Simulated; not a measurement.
# SiO: the cost of one run

Program: an electronic-structure code. Level of theory: DFT PBE+D3(BJ), scalar-relativistic, plane waves, PAW. These are calculated values, not measurements.

### 1 The system as given

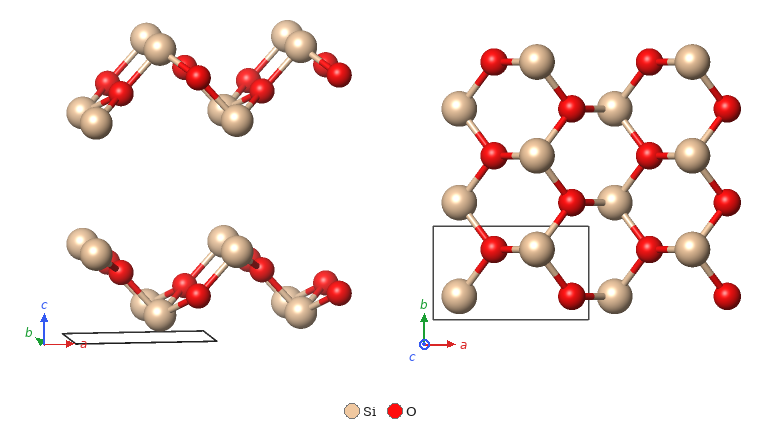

Start, viewed from the side (left, normal up) and from above (right); silicon light orange, oxygen red; 2×3 surface cells (two deep in side views), with atoms on the cell's edges repeated; the outline under the slab is one cell, and the vacuum is left out.

Structure file:

```xyz
8
Lattice="4.4348 0.0000 0.0000 0.0000 2.6747 0.0000 0.0000 0.0000 21.7144" Properties=species:S:1:pos:R:3 pbc="T T T"
Si    0.7450    0.6687    6.6078
Si    2.9624    2.0061    4.5000
O     1.7385    2.0061    5.8617
O    -0.4789    0.6687    5.2457
Si   -1.4724   -0.6687   12.8236
Si    0.7450    0.6687   10.7159
O    -0.4789    0.6687   12.0780
O    -2.6963   -0.6687   11.4619
```

This is the geometry at the first point of the grid.

### 2 Setting up the map

Atoms count from 1 in the order of the input.

The upper layer of a bilayer is slid over the lower one; relaxed at each slide: the heights of all atoms; the origin of the map has Si6 above Si1.

- slide of the upper layer along the first cell vector, from Si6 above Si1: 10 values from 0.0 to 0.9, periodic
- slide of the upper layer along the second cell vector, from Si6 above Si1: 6 values from 0.000 to 0.833, periodic

Relaxed at each point: the heights of all atoms. Points are written as (first, second).

The two vectors of the plane (Å): (4.435, 0.000, 0.000); (0.000, 2.675, 0.000).

### 3 The run at (0/10, 2/6) of the map's two axes

Contents of input.yaml:

```yaml
crystal:
  lattice:
    - [4.4348254913, 0.0, 0.0]
    - [0.0, 2.6747396557, 0.0]
    - [0.0, 0.0, 21.7143781019]
  atoms:
    - { symbol: Si, position: [0.1679831018, 0.25, 0.3043060244] }
    - { symbol: Si, position: [0.6679831018, 0.75, 0.2072359604] }
    - { symbol: O, position: [0.3920168982, 0.75, 0.2699463983] }
    - { symbol: O, position: [-0.1079831018, 0.25, 0.241575372] }
    - { symbol: Si, position: [-0.3320168982, 0.0833333333, 0.5905590803] }
    - { symbol: Si, position: [0.1679831018, 0.5833333333, 0.4934929378] }
    - { symbol: O, position: [-0.1079831018, 0.5833333333, 0.5562216868] }
    - { symbol: O, position: [-0.6079831018, 0.0833333333, 0.5278504759] }
basis:
  ecutwfc: 420
kpoints:
  mp_grid: { grid: [6, 10, 1] }
hamiltonian:
  xc: pbe
  pseudopotentials: { kind: paw, paw: { folder: soft_1 } }
  dispersion: d3bj
scf:
  occupations: { method: gaussian, width: 0.05 }
output:
  forces: true
  eigenvalues: true
relax:
  adjacent_minimum: "off"
  f_tol: 0.003
  max_steps: 20
  constraints: [{ site: 1 }, { sites: [0, 2, 3, 4, 5, 6, 7], fix: xy }]
efield:
  axis: 3
  dipole_correction: true
  ramp_width: 0.04
```

Launch:

```sh
> dft run input.yaml --threads 1 --pin off --max-ram 3072MiB --backend cpu --events-out ev --progress --plain --runs-dir out
```

**Question.** How long does this run take on 1 thread of AMD EPYC 9R45 (Zen 5), shared host, and how much memory does it need?

About 45 s, with a peak of 0.56 GiB.
